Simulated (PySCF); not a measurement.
**Geometry relaxation, with input and output: CH4GeO**

- system: CH4GeO, SMILES [CH2]1[O][GeH2]1
- method: RKS PBE0-D4/def2-TZVP, density fitting (PySCF 2.14.0)

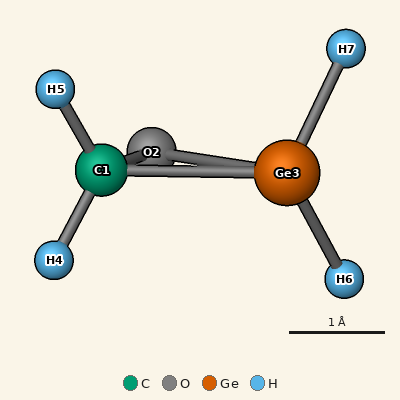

Figure 1. The starting structure (ball-and-stick view, seen at a tilt; atoms are numbered from 1 in the order of the input). Sticks mark near contacts.

Input
```python
import json, numpy as np
from pyscf import gto, scf, dft, mp, cc
EV, BOHR = 27.211386245988, 0.529177210903
mol = gto.M(atom="""
C -0.583550 -0.436390 -0.641310
O -0.688140 -0.492600 0.684050
Ge 0.833260 0.612270 0.204710
H -1.338280 0.133000 -1.183810
H -0.261990 -1.339240 -1.160960
H 0.294540 1.753300 1.032970
H 1.744170 -0.230340 1.064360
""", basis="def2-tzvp", charge=0, spin=0, max_memory=4335, verbose=0)
def mean_field(mol, dm=None):
    mf = dft.RKS(mol, xc="pbe0").density_fit()
    mf.conv_tol = 1e-9; mf.grids.level = 4
    mf.kernel(dm0=dm)
    if not mf.converged: mf = mf.newton().run(mf.mo_coeff, mf.mo_occ)
    assert mf.converged
    return mf
def d4(mol):
    from pyscf.dispersion.dftd4 import DFTD4Dispersion
    real = gto.M(atom=[(mol.atom_pure_symbol(i), mol.atom_coord(i)) for i in range(7)], unit='B', charge=mol.charge, spin=None, basis='def2-svp', verbose=0)
    r = DFTD4Dispersion(real, xc="pbe0", atm=True).get_dispersion(grad=True); return r["energy"], r["gradient"]
def energy_and_gradient(mol, dm=None):
    mf = mean_field(mol, dm); e, g = d4(mol)
    return mf, (mf.e_tot + e) * EV, (mf.nuc_grad_method().kernel()[:7] + g) * EV / BOHR
out = {}
# rational-function steps on a BFGS-updated Hessian; the first Hessian (eV/A^2) comes from GFN2-xTB
H = np.load("h0.npy"); x = mol.atom_coords(unit="A").ravel(); dm = old = None; trust = 0.2; steps = []
for it in range(90):
    mol.set_geom_(x.reshape(-1, 3), unit="A"); mf, e, g = energy_and_gradient(mol, dm); g = g.ravel(); dm = mf.make_rdm1()
    print(f"relax step {it + 1}: E = {e:.6f} eV, largest force component {abs(g).max():.4f} eV/A", flush=True); steps.append([e, x.reshape(-1, 3).tolist(), (-g).reshape(-1, 3).tolist()])
    if abs(g).max() < 0.008: out['converged'] = True; break
    if old is not None:
        s, z = x - old[0], g - old[1]
        if s @ z > 1e-8: H = H + np.outer(z, z) / (s @ z) - np.outer(H @ s, H @ s) / (s @ H @ s)
        trust = max(0.03, trust / 2) if e > old[2] + 1e-4 else min(0.35, trust * 1.3)
    w, V = np.linalg.eigh(H); w = np.maximum(abs(w), 0.08); f = V.T @ g; M = np.diag(np.append(w, 0.0)); M[-1, :-1] = M[:-1, -1] = f
    dx = V @ (-f / (w - np.linalg.eigvalsh(M)[0])); big = np.linalg.norm(dx.reshape(-1, 3), axis=1).max(); dx *= min(1, trust / big)
    old = (x, g, e); x = x + dx
out.update(energy=e, forces=steps[-1][2], positions=steps[-1][1], steps=steps)
out['s2'] = mf.spin_square()[0]; out['nelec'] = mol.nelec
print(f"Total energy {out['energy']:.6f} eV, <S^2> {out['s2']:.4f}")
json.dump(out, open("out.json", "w"), default=float)
```

Hardware: 2 threads of AMD EPYC, 23 GiB of memory available, shared host.

Command:
```bash
OMP_NUM_THREADS=2 python run.py
```

Output
```
relax step 1: E = -59656.330936 eV, largest force component 0.7294 eV/A
relax step 2: E = -59656.595048 eV, largest force component 0.7077 eV/A
relax step 3: E = -59656.595615 eV, largest force component 1.1298 eV/A
relax step 4: E = -59656.704586 eV, largest force component 0.2951 eV/A
relax step 5: E = -59656.706752 eV, largest force component 0.2690 eV/A
relax step 6: E = -59656.708392 eV, largest force component 0.4246 eV/A
relax step 7: E = -59656.657599 eV, largest force component 1.5412 eV/A
relax step 8: E = -59656.694192 eV, largest force component 0.9847 eV/A
relax step 9: E = -59656.290629 eV, largest force component 5.1294 eV/A
relax step 10: E = -59656.705379 eV, largest force component 0.3289 eV/A
relax step 11: E = -59656.712041 eV, largest force component 0.0830 eV/A
relax step 12: E = -59656.712393 eV, largest force component 0.0391 eV/A
relax step 13: E = -59656.712454 eV, largest force component 0.0161 eV/A
relax step 14: E = -59656.712481 eV, largest force component 0.0029 eV/A
```

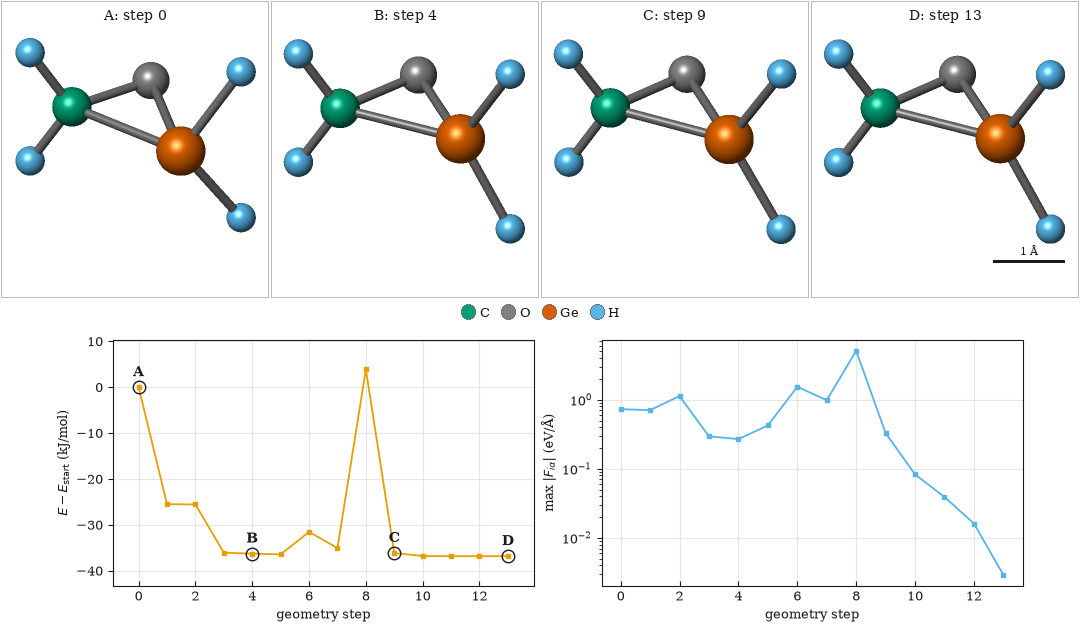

Figure 2. Frames of the relaxation (ball-and-stick view, seen at a tilt) above the curves, on which the letters mark them (the first geometry is step 0 here and step 1 in the log).

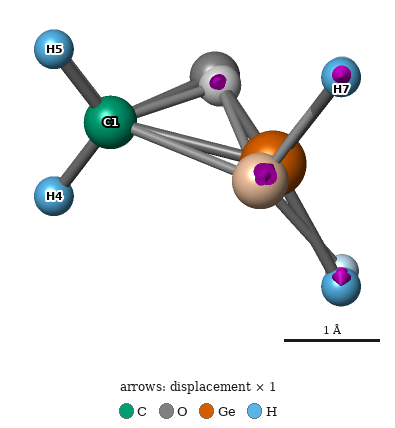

Figure 3. Start (faint) and end (solid) with the displacements as pink arrows, at true length (ball-and-stick view, seen at a tilt). The two geometries are laid on each other by the best rigid fit. Over 13 geometry steps the energy falls by 36.8 kJ/mol. Largest force component: 0.73 eV/Å at the start, 0.0029 eV/Å at the end. The largest move after the best rigid fit is that of Ge3, 0.36 Å. By element the largest moves are Ge 0.36 Å, H 0.21 Å, O 0.17 Å, C 0.04 Å. Distances before and after: O2–Ge3 1.940 → 1.831 Å, C1–O2 1.331 → 1.424 Å, C1–Ge3 1.955 → 1.898 Å, Ge3–H6 1.509 → 1.526 Å. Among the angles that change: O2–Ge3–H6 90.9° → 112.1°, C1–Ge3–H6 112.6° → 121.6°, H6–Ge3–H7 109.0° → 116.8°. (Atoms are counted from 1 in the order of the input.)

```
Total energy -59656.712481 eV, <S^2> 0.0000
```

Trajectory as extended XYZ (Å, eV, eV/Å), 14 frames, from step=1 to step=14
```
7
Properties=species:S:1:pos:R:3:forces:R:3 step=1 energy=-59656.33094
C    -0.5836   -0.4364   -0.6413   -0.3054  -0.2385  -0.2903
O    -0.6881   -0.4926    0.6841   -0.3326  -0.2367   0.2237
Ge    0.8333    0.6123    0.2047   -0.3751  -0.2709   0.4314
H    -1.3383    0.1330   -1.1838   -0.0152   0.2312  -0.1428
H    -0.2620   -1.3392   -1.1610    0.2152  -0.0813  -0.1363
H     0.2945    1.7533    1.0330    0.0909   0.7294  -0.0484
H     1.7442   -0.2303    1.0644    0.7216  -0.1334  -0.0375
7
Properties=species:S:1:pos:R:3:forces:R:3 step=2 energy=-59656.59505
C    -0.5691   -0.4264   -0.6801   -0.2016  -0.1534  -0.0653
O    -0.7303   -0.5230    0.6996   -0.7077  -0.5157   0.0691
Ge    0.7172    0.5296    0.3450    0.3713   0.2808   0.6925
H    -1.3407    0.1315   -1.2081    0.0037   0.1128  -0.0933
H    -0.2636   -1.3415   -1.1852    0.1084  -0.0299  -0.0901
H     0.3285    1.8611    0.9979    0.2334   0.1251  -0.2557
H     1.8577   -0.2315    1.0309    0.1932   0.1803  -0.2579
7
Properties=species:S:1:pos:R:3:forces:R:3 step=3 energy=-59656.59561
C    -0.5509   -0.4147   -0.7369    0.2655   0.2156   1.1298
O    -0.8954   -0.6450    0.6704    0.7338   0.5256  -0.7616
Ge    0.6019    0.4484    0.5635   -0.2478  -0.1860  -0.1996
H    -1.2799    0.1770   -1.2947    0.0570  -0.0291   0.1241
H    -0.2003   -1.2995   -1.2722   -0.0110   0.0632   0.1221
H     0.3711    1.9511    1.0167    0.0574  -0.9198  -0.1977
H     1.9566   -0.2179    1.0506   -0.8556   0.3302  -0.2176
7
Properties=species:S:1:pos:R:3:forces:R:3 step=4 energy=-59656.70459
C    -0.5667   -0.4254   -0.6885    0.0131   0.0109  -0.0331
O    -0.8236   -0.5914    0.6951    0.0160   0.0087  -0.1309
Ge    0.6519    0.4831    0.4517   -0.0097   0.0002   0.2951
H    -1.3031    0.1622   -1.2410    0.0120  -0.0491   0.0334
H    -0.2225   -1.3164   -1.2179   -0.0435   0.0255   0.0317
H     0.3670    1.8914    0.9819    0.0414  -0.0465  -0.0973
H     1.8989   -0.2047    1.0148   -0.0287   0.0505  -0.0982
7
Properties=species:S:1:pos:R:3:forces:R:3 step=5 energy=-59656.70675
C    -0.5394   -0.4061   -0.7113    0.0092   0.0128   0.2435
O    -0.8281   -0.5978    0.6788   -0.2690  -0.1990  -0.1665
Ge    0.6288    0.4680    0.5090    0.1220   0.0500  -0.0993
H    -1.2822    0.1734   -1.2583    0.0010   0.0284   0.0036
H    -0.2035   -1.2986   -1.2379    0.0284  -0.0054   0.0067
H     0.3459    1.8811    0.9970    0.0355   0.0905   0.0106
H     1.8856   -0.2202    1.0261    0.0720   0.0227   0.0021
7
Properties=species:S:1:pos:R:3:forces:R:3 step=6 energy=-59656.70839
C    -0.5604   -0.4208   -0.6820   -0.1112  -0.1117  -0.1200
O    -0.8403   -0.5894    0.7054   -0.0811  -0.0531   0.0673
Ge    0.6332    0.4608    0.4857    0.1987   0.4246   0.1970
H    -1.3021    0.1569   -1.2334    0.0059   0.0092  -0.0153
H    -0.2370   -1.3256   -1.1960    0.0012  -0.0036  -0.0279
H     0.3948    1.9161    0.9368    0.0283  -0.2571  -0.0792
H     1.9143   -0.1983    0.9955   -0.0418  -0.0081  -0.0211
7
Properties=species:S:1:pos:R:3:forces:R:3 step=7 energy=-59656.65760
C    -0.5655   -0.4225   -0.6820    0.0477   0.0722  -0.0229
O    -0.8344   -0.6799    0.6834    0.6646   0.5077  -0.0764
Ge    0.6140    0.5123    0.4942    0.1575  -1.5412  -0.1162
H    -1.3278    0.1595   -1.2042   -0.0037  -0.0812  -0.0280
H    -0.1750   -1.2675   -1.2628   -0.0785   0.1519   0.1203
H     0.3253    1.8580    1.0601   -0.2116   0.6163   0.2612
H     1.9569   -0.1601    0.9384   -0.5764   0.2738  -0.1374
7
Properties=species:S:1:pos:R:3:forces:R:3 step=8 energy=-59656.69419
C    -0.5509   -0.4078   -0.7052    0.1888   0.1455   0.2658
O    -0.8666   -0.6093    0.6639    0.3943   0.2882  -0.1782
Ge    0.6513    0.4644    0.5122   -0.9847  -0.2159  -0.3307
H    -1.2610    0.1994   -1.2721    0.0385  -0.0317   0.0607
H    -0.1994   -1.2898   -1.2423   -0.0184  -0.0093   0.0129
H     0.3604    1.8769    1.0059    0.0221   0.0193   0.0183
H     1.8605   -0.2341    1.0642    0.3586  -0.1959   0.1517
7
Properties=species:S:1:pos:R:3:forces:R:3 step=9 energy=-59656.29063
C    -0.5647   -0.4191   -0.6644   -1.1410  -0.7010  -0.9241
O    -0.7112   -0.5458    0.7761   -3.6873  -2.7690   0.8043
Ge    0.5905    0.4404    0.4505    5.1294   3.8261   0.5860
H    -1.3990    0.0950   -1.1421    0.0856   0.0598   0.0546
H    -0.3104   -1.3498   -1.1638    0.1105  -0.0546   0.0228
H     0.4128    1.9468    0.8805    0.0811  -0.6504  -0.2614
H     1.9794   -0.1673    0.8821   -0.5771   0.2900  -0.2835
7
Properties=species:S:1:pos:R:3:forces:R:3 step=10 energy=-59656.70538
C    -0.5947   -0.4409   -0.6421   -0.1063  -0.0536  -0.1806
O    -0.7840   -0.5926    0.7482    0.0495   0.0552   0.2098
Ge    0.6644    0.4934    0.4191    0.1572   0.1069   0.3289
H    -1.3750    0.1194   -1.1544   -0.0252   0.0478  -0.0774
H    -0.2855   -1.3418   -1.1679    0.0450  -0.0623  -0.0795
H     0.4103    1.9308    0.9047    0.0301  -0.1853  -0.0928
H     1.9621   -0.1678    0.9121   -0.1492   0.0915  -0.1091
7
Properties=species:S:1:pos:R:3:forces:R:3 step=11 energy=-59656.71204
C    -0.5800   -0.4269   -0.6629    0.0372  -0.0161  -0.0562
O    -0.8142   -0.5919    0.7276    0.0406   0.0209   0.0409
Ge    0.6523    0.4802    0.4625   -0.0830  -0.0361   0.0073
H    -1.3372    0.1462   -1.1983   -0.0063   0.0041  -0.0056
H    -0.2532   -1.3248   -1.1897   -0.0184   0.0143   0.0052
H     0.3980    1.9074    0.9342    0.0050   0.0235   0.0025
H     1.9370   -0.1869    0.9393    0.0259  -0.0103   0.0064
7
Properties=species:S:1:pos:R:3:forces:R:3 step=12 energy=-59656.71239
C    -0.5755   -0.4261   -0.6647    0.0020   0.0085   0.0037
O    -0.8082   -0.6011    0.7287    0.0213   0.0307  -0.0059
Ge    0.6502    0.4785    0.4694   -0.0391  -0.0290  -0.0067
H    -1.3358    0.1504   -1.1929    0.0003  -0.0081   0.0026
H    -0.2543   -1.3216   -1.1971    0.0040   0.0022   0.0004
H     0.3985    1.9095    0.9351   -0.0018  -0.0015   0.0042
H     1.9403   -0.1840    0.9404    0.0143  -0.0023   0.0024
7
Properties=species:S:1:pos:R:3:forces:R:3 step=13 energy=-59656.71245
C    -0.5738   -0.4252   -0.6634   -0.0064   0.0086   0.0158
O    -0.8097   -0.5939    0.7312    0.0119   0.0007  -0.0077
Ge    0.6510    0.4788    0.4710    0.0065  -0.0060   0.0023
H    -1.3344    0.1465   -1.1956    0.0019   0.0031   0.0004
H    -0.2509   -1.3232   -1.1899    0.0032  -0.0097  -0.0056
H     0.4029    1.9104    0.9371    0.0001  -0.0014  -0.0020
H     1.9450   -0.1832    0.9383   -0.0161   0.0051  -0.0026
7
Properties=species:S:1:pos:R:3:forces:R:3 step=14 energy=-59656.71248
C    -0.5726   -0.4253   -0.6621    0.0008  -0.0012   0.0009
O    -0.8062   -0.5953    0.7321    0.0008   0.0000  -0.0010
Ge    0.6527    0.4796    0.4709    0.0019   0.0008   0.0029
H    -1.3335    0.1474   -1.1928   -0.0008   0.0008  -0.0007
H    -0.2499   -1.3227   -1.1907   -0.0004   0.0003   0.0008
H     0.4029    1.9110    0.9366    0.0001  -0.0014  -0.0009
H     1.9452   -0.1819    0.9403   -0.0016   0.0009  -0.0015
```

Results in brief

```json
{"quantity": "outcome", "value": "converged"}
{"quantity": "total energy", "value": "−59656.7125 eV"}
{"quantity": "largest force (length of the vector) at the end", "value": "0.004 eV/Å"}
{"quantity": "wall time", "value": "63 s (CPU time 2 min)"}
{"quantity": "peak memory", "value": "1.2 GiB"}
```
